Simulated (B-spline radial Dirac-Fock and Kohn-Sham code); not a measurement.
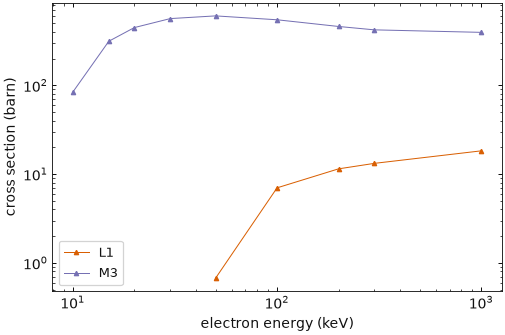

Inner-shell ionisation cross sections by electron impact. Species: the tennessine atom. The calculation used the relativistic binary-encounter-Bethe model (direct ionisation alone) (a B-spline radial atomic code). The model is low by up to a factor of two for deep shells of heavy atoms.

> Which of the subshells shown has the largest cross section?

M3 (3p3/2): 606 b near 50 keV.

> What are the binding energy and the largest computed cross section of L1?

45.43 keV; 18.3 b at 1.0 MeV.
